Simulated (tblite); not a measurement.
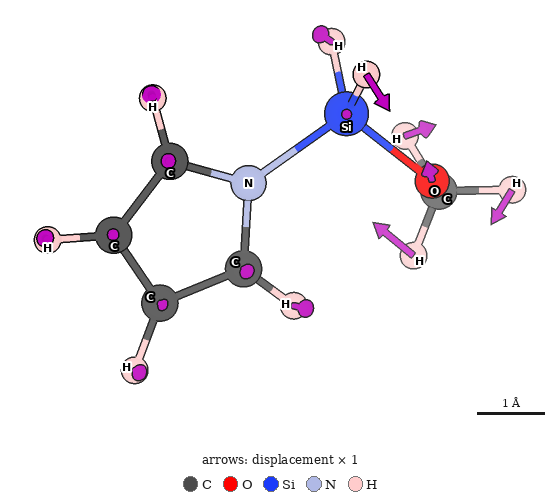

This is a relaxation of C5H9NOSi. The starting structure is drawn; purple arrows show the displacements, at their true length. The two geometries are superimposed by the best rigid fit.

The picture is a ball-and-stick view, seen at a tilt.

Method: GFN2-xTB geometry optimisation, gas phase in tblite. 

Question: Atoms of which element are displaced furthest, and by how much?

Answer: Hydrogen: up to 0.81 Å, against 0.38 Å for oxygen.

Question: Describe the change and its energy.

Answer: The largest move after the best rigid fit is that of an H atom, 0.81 Å. Largest moves by element: H 0.81 Å, O 0.38 Å, C 0.32 Å, Si 0.15 Å, N 0.06 Å. Among the contacts that change: O–Si 1.712 → 1.613 Å, C–H 1.140 → 1.091 Å, N–Si 1.798 → 1.753 Å, C–O 1.365 → 1.399 Å. Among the angles between lasting bonds that change: C–O–Si 115.2° → 131.2°, O–Si–H 111.1° → 99.2°, N–C–H 127.8° → 120.4°. Among other motions, torsion angles change about C–O by about 55°, N–Si by about 40°, O–Si by about 25°. Over 129 geometry steps the energy falls by 54.2 kJ/mol.

Time and hardware: the GFN2-xTB geometry optimisation behind this (17 atoms in its input) needed 1.5 s (wall time) on one thread of Arm Neoverse N1, with a peak memory of 0.18 GiB. The host was shared with other jobs.
